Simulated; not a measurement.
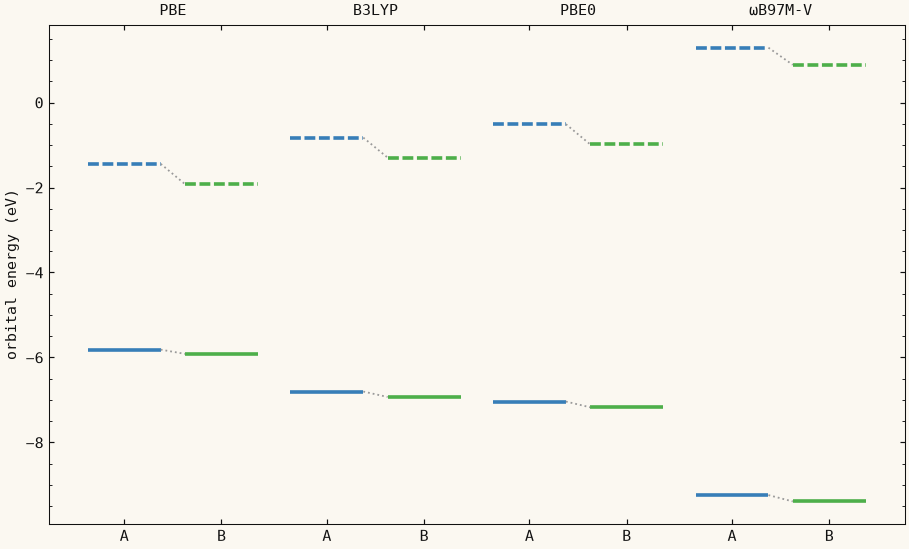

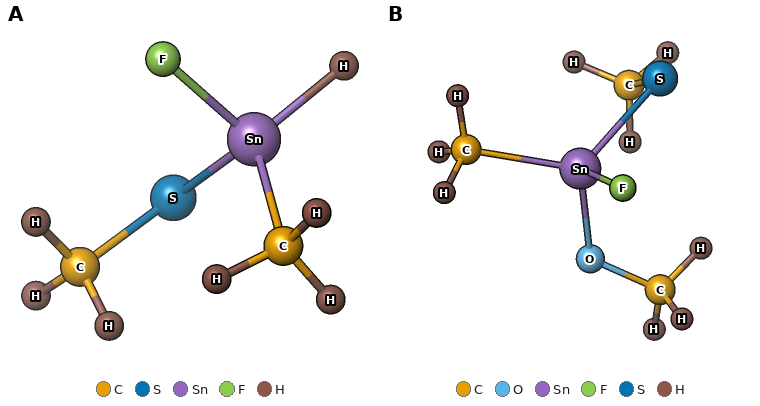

One change: A, C₂H₇FSSn (SMILES C[S][Sn@H]([CH3])[F]), becomes B, C₃H₉FOSSn (SMILES C[O][Sn@@]([CH3])([F])[S]C). H on Sn is replaced by CH₃O (bound through O). HOMO (solid) and LUMO (dashed) computed in def2-TZVPP at PBE0-D4/def2-TZVP geometries, both minima by their frequencies, gas phase. Empty levels above zero depend strongly on the basis.

Q: What does the change do to HOMO and LUMO?

A: PBE: the HOMO falls by 0.10 eV, the LUMO falls by 0.48 eV, and the separation goes from 4.37 to 3.99 eV. B3LYP: the HOMO falls by 0.13 eV, the LUMO falls by 0.47 eV, and the separation goes from 5.98 to 5.63 eV. PBE0: the HOMO falls by 0.14 eV, the LUMO falls by 0.48 eV, and the separation goes from 6.53 to 6.19 eV. ωB97M-V: the HOMO falls by 0.15 eV, the LUMO falls by 0.40 eV, and the separation goes from 10.53 to 10.28 eV.

Q: Do the functionals agree on the effect?

A: They agree on the direction for both levels; the HOMO shift lies between −0.15 and −0.10 eV and the LUMO shift between −0.48 and −0.40 eV, while the separations themselves differ by up to 6.3 eV between functionals.

Known limits of this run: core potentials past krypton; spin-orbit coupling is left out, and with Sn it can shift these values; one conformer of each flexible molecule.
